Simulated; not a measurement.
# ClF2HOTi: molecular dynamics, part 2 of 2

Aim: follow the molecule's vibrations and see whether its bonds hold. The start is relaxed first. Runs: 150 steps of 0.25 fs at constant energy, with velocities drawn for 300 K; 150 steps of 0.5 fs at constant energy, with velocities drawn for 300 K.

RHF/def2-SVP.

### Step 9. The trajectory

The trajectory, every 6 steps (energies from step 0):

| time (fs) | T (K) | potential energy change (meV/atom) | total energy change (meV/atom) |
| --- | --- | --- | --- |
| 0.0 | 300 | 0.0 | 0.00 |
| 3.0 | 284 | 1.2 | -0.15 |
| 6.0 | 213 | 7.4 | -0.06 |
| 9.0 | 143 | 13.6 | 0.13 |
| 12.0 | 135 | 14.3 | 0.06 |
| 15.0 | 204 | 8.1 | -0.19 |
| 18.0 | 191 | 9.3 | -0.14 |
| 21.0 | 134 | 14.4 | 0.10 |
| 24.0 | 203 | 8.4 | 0.03 |
| 27.0 | 306 | -0.7 | -0.14 |
| 30.0 | 343 | -3.8 | -0.06 |
| 33.0 | 365 | -5.5 | 0.12 |
| 36.0 | 388 | -7.5 | 0.06 |
| 39.0 | 478 | -15.5 | -0.19 |
| 42.0 | 453 | -13.3 | -0.17 |
| 45.0 | 337 | -3.1 | 0.09 |
| 48.0 | 344 | -3.7 | 0.09 |
| 51.0 | 363 | -5.5 | -0.10 |
| 54.0 | 344 | -3.9 | -0.12 |
| 57.0 | 250 | 4.3 | 0.05 |
| 60.0 | 156 | 12.5 | 0.09 |
| 63.0 | 171 | 10.9 | -0.16 |
| 66.0 | 135 | 14.0 | -0.18 |
| 69.0 | 54 | 21.3 | 0.07 |
| 72.0 | 72 | 19.8 | 0.11 |
| 75.0 | 168 | 11.3 | -0.08 |

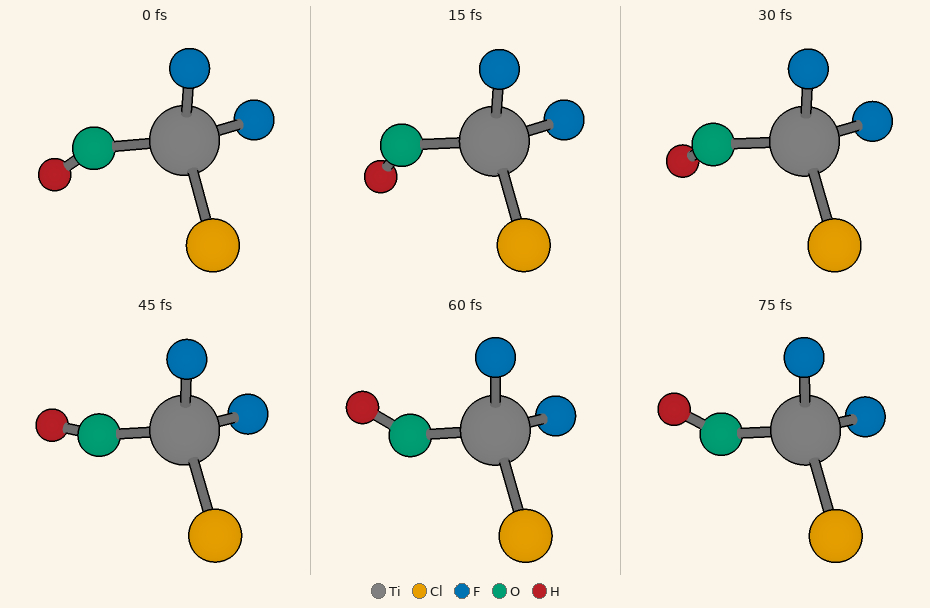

Six frames of the run, seen from a free direction. Sticks join atoms within a bonding distance in each frame.

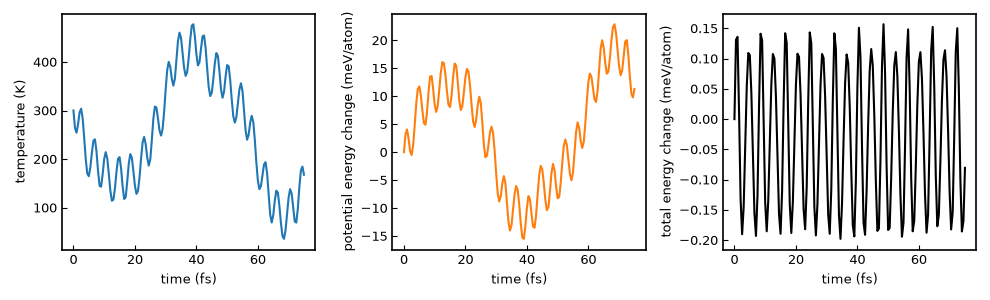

Traces against time; each panel has its own scale.

### Step 10. Positions and forces

Positions (Å) and forces (eV/Å):

```xyz
6
time_fs=9.5 T=169 dE=0.0678
Ti   -0.005   -0.034    0.111   -0.095    0.423    0.607
Cl    0.157    0.258    2.294    0.069   -0.114    0.073
F     1.563    0.020   -0.584    0.469   -0.490   -0.189
F    -0.757    1.338   -0.537   -0.603    0.719   -0.371
O    -1.020   -1.405   -0.216    0.320    1.437   -0.443
H    -0.982   -2.297   -0.003   -0.161   -1.974    0.323
6
time_fs=19.0 T=203 dE=0.0495
Ti   -0.004   -0.036    0.122   -0.392    0.724   -0.450
Cl    0.161    0.270    2.299    0.065   -0.154    0.037
F     1.579   -0.002   -0.592   -0.327   -0.462    0.201
F    -0.778    1.356   -0.534   -0.023   -0.232    0.097
O    -1.032   -1.418   -0.246    1.083   -0.581    0.323
H    -0.852   -2.355   -0.123   -0.406    0.706   -0.207
6
time_fs=28.0 T=259 dE=0.0215
Ti   -0.009   -0.027    0.126   -0.232    0.298   -0.734
Cl    0.165    0.277    2.304    0.044   -0.133   -0.004
F     1.583   -0.041   -0.592   -0.676   -0.279    0.352
F    -0.801    1.367   -0.529    0.153   -0.402    0.176
O    -0.998   -1.426   -0.263    0.948   -1.594    0.089
H    -0.935   -2.408   -0.333   -0.238    2.109    0.121
6
time_fs=37.5 T=409 dE=-0.0560
Ti   -0.018   -0.012    0.120    0.205   -0.006    0.240
Cl    0.171    0.282    2.309    0.006   -0.091   -0.041
F     1.560   -0.094   -0.578   -0.049   -0.038    0.004
F    -0.820    1.363   -0.518   -0.156    0.270   -0.199
O    -0.921   -1.420   -0.270   -0.418   -1.999   -0.642
H    -1.136   -2.329   -0.574    0.411    1.865    0.639
6
time_fs=47.0 T=412 dE=-0.0591
Ti   -0.024    0.004    0.117    0.200    0.161    0.888
Cl    0.177    0.285    2.313   -0.034   -0.063   -0.064
F     1.534   -0.149   -0.564    0.655    0.169   -0.327
F    -0.845    1.369   -0.514   -0.209    0.414   -0.333
O    -0.844   -1.430   -0.281   -0.276   -0.186    0.094
H    -1.322   -2.090   -0.740   -0.337   -0.495   -0.258
6
time_fs=56.0 T=259 dE=0.0217
Ti   -0.027    0.021    0.127   -0.012   -0.333   -0.053
Cl    0.181    0.286    2.315   -0.062   -0.042   -0.054
F     1.533   -0.194   -0.561    0.217    0.428   -0.057
F    -0.876    1.389   -0.522    0.226   -0.308    0.011
O    -0.800   -1.468   -0.303    1.342    1.368    1.413
H    -1.454   -1.852   -0.811   -1.711   -1.113   -1.260
6
time_fs=65.5 T=114 dE=0.0955
Ti   -0.029    0.033    0.136    0.288   -0.744   -0.887
Cl    0.185    0.286    2.316   -0.087   -0.028   -0.018
F     1.541   -0.222   -0.562   -0.398    0.628    0.283
F    -0.900    1.399   -0.532    0.470   -0.747    0.252
O    -0.778   -1.493   -0.325    0.930    1.372    1.052
H    -1.553   -1.660   -0.803   -1.202   -0.482   -0.683
6
time_fs=75.0 T=168 dE=0.0679
Ti   -0.026    0.032    0.132    0.447   -0.408   -0.303
Cl    0.187    0.286    2.317   -0.100   -0.025    0.013
F     1.536   -0.223   -0.551    0.063    0.550    0.058
F    -0.904    1.378   -0.532    0.213   -0.298    0.049
O    -0.773   -1.467   -0.331   -1.757    0.199   -0.374
H    -1.642   -1.625   -0.734    1.135   -0.019    0.557
```

Reading of run 2. The temperature starts at 300 K and averages 259 K in the second half, where it ranges from 36 to 478 K. The total energy strays from its start by at most 0.20 meV/atom, 0.9 % of the mean kinetic energy, so a step of 0.5 fs is short enough over this time. The bonds all hold.

### Step 11. Results

This closing draws on all 2 parts.

| quantity | value |
| --- | --- |
| relaxation of the start | 11 moves, 1.326 eV lower |
| run 1: length | 150 steps of 0.25 fs |
| run 1: temperature, first and last step | 300 and 96 K |
| run 1: temperature, second half | mean 105 K, from 23 to 204 K |
| run 1: potential energy, second half | +17 meV/atom from this run's first step |
| run 1: largest change of the total energy | 0.05 meV/atom |
| run 1: bonds formed or broken | 0 |
| run 2: length | 150 steps of 0.5 fs |
| run 2: temperature, first and last step | 300 and 168 K |
| run 2: temperature, second half | mean 259 K, from 36 to 478 K |
| run 2: potential energy, second half | +4 meV/atom from this run's first step |
| run 2: largest change of the total energy | 0.20 meV/atom |
| run 2: bonds formed or broken | 0 |

**Reading.** Mean temperatures of the second halves: 105 K, 259 K. No bond formed or broke in any run. A run of 75 fs with 6 atoms shows the motion but fixes no equilibrium value. The nuclei move classically, without zero-point motion, which matters most for hydrogen.

Run times: 3 timed runs behind this (inputs of 6 atoms) took 49 s to 6.9 min of wall time each, on one thread of Arm Neoverse V1. Launch command: `dft run input.yaml --threads 1 --pin off --max-ram 2048MiB --backend cpu --events-out ev --progress --plain --runs-dir out`. The hosts were shared, so the times are rough. The program was a development build.
